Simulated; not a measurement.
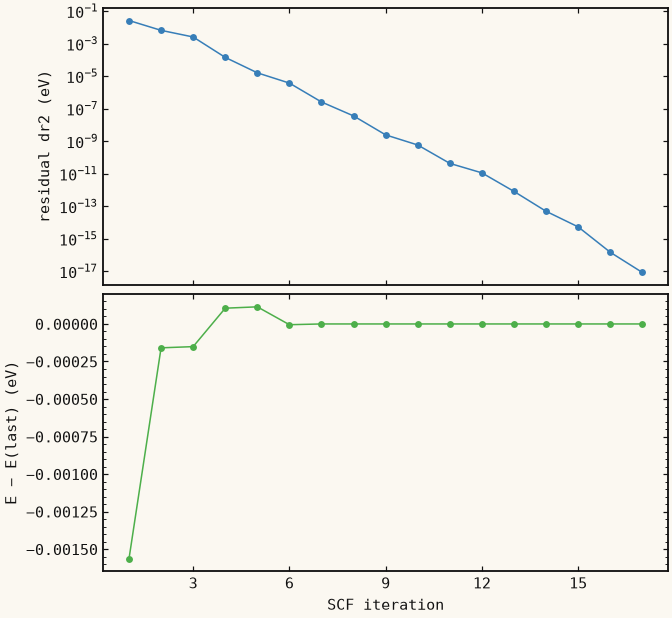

The plot shows the SCF iterations of a calculation: density residual dr2, Harris–Foulkes energy less its last value. The starting density is a sum of atomic densities corrected by a trained network.

La3HfO (5 atoms in the cell), run with an electronic-structure code.

```
crystal:
  lattice:
    - [5.0791086864, 0.0, 0.0]
    - [0.0, 5.0791086864, 0.0]
    - [0.0, 0.0, 5.0791086864]
  atoms:
    - { symbol: La, position: [0.5, 0.5, 0.0] }
    - { symbol: La, position: [0.0, 0.5, 0.5] }
    - { symbol: La, position: [0.5, 0.0, 0.5] }
    - { symbol: Hf, position: [0.0, 0.0, 0.0] }
    - { symbol: O, position: [0.5, 0.5, 0.5] }
basis:
  ecutwfc: 420
kpoints:
  mp_grid: { grid: [8, 8, 8] }
hamiltonian:
  xc: pbe
scf:
  occupations: { method: gaussian, width: 0.1 }
  convergence: { dr2_threshold: 1.0e-16 }
  max_iter: 60
output:
  forces: true
  eigenvalues: true
  stress: true
```

Command:
```bash
dft run input.yaml --threads 1 --pin off --max-ram 2560MiB --backend cpu --events-out ev --progress --plain --runs-dir out
```

Q: Was self-consistency reached?

A: Converged, in 17 iterations. The residual falls at every step.

Q: What is the residual at the start and at the end?

A: It starts near 0.03 and ends near 9 × 10⁻¹⁸ eV.

Q: Is anything amiss with this input?

A: The input holds an odd setting (a threshold meant to be out of reach), but it does no harm here.

Timing: the run behind this (5 atoms in its input) took 39 s (wall time) on one thread of AMD EPYC (Zen 3), with a peak memory of 0.5 GiB. The host was shared, and the program was a development build.
